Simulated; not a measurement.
# Is the response still linear at 0.25 V/Å? 2H-LaI2 monolayer

The dipole of a slab grows in proportion to a weak field along its normal. Does the weak-field slope carry to a strong field?

Set-up. Plane waves with PAW datasets (the program's set soft_2), PBEsol-D3(BJ); atoms held at their relaxed places, 18 Å of vacuum, dipole correction, cell area 14.99 Å², spin-polarised, 12×12 k-points, smearing 0.02585 eV. Without field the slab has a gap of 0.22 eV.

```tsv
run	field (V/Å)	dipole (e·Å)
run 1	−0.03	−0.01526
run 2	0.00	0.00000
run 3	0.03	0.01526
run 4	0.25	?
```

Q: Estimate the withheld value from the rows shown.

A least-squares line through the 3 rows shown has slope 0.508667 and intercept 0.000000; no row lies more than 0.00001 e·Å off it. A perfect conductor with that slope would be 180.95 × 0.50867 / 14.99 = 6.14 Å thick. At 0.25 it gives 0.508667 × 0.25 + 0.000000 = 0.12717 e·Å, beyond the rows fitted. Rounding and scatter of the rows alone allow about ±0.00004 e·Å there.

The run itself gives 0.12723 e·Å: a miss of +0.00006 e·Å. That is under 1 % of the induced dipole, so the response is still linear.

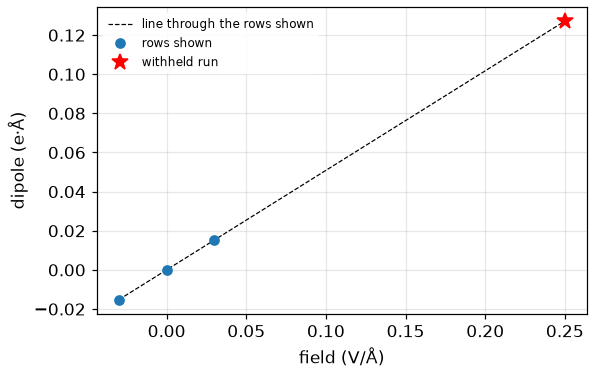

The fit and the withheld run.

Caveats: Ions are held, so this is the electronic response. Of the series that stay linear within 1 %, this collection keeps about one in seven, and it keeps all that bend. With a small gap or none the response hangs on mesh and smearing, which were not varied here. Spin-orbit coupling is left out, which changes the bands of elements this heavy.

Wall times in the study that this comes from, which may hold more runs than are used here (PBEsol-D3(BJ), spin-polarised, LaI2, 3 atoms, k-mesh 12×12×1, cutoff 420 eV), all on 4 threads of Intel Xeon Platinum 8559C (Emerald Rapids), shared host:

| run | runs | wall time |
| --- | --- | --- |
| cell relaxation | 1 | 64 s |
| SCF, bands and DOS | 2 | 14 s each |
| SCF and bands | 4 | 11 s each |
| relaxation of atoms | 2 | 15 s each |

[Logs are printed without paths, hosts, clocks, repeated set-up lines and the standing remarks that a program may print on its own settings, such as how far it seeks lower states.]
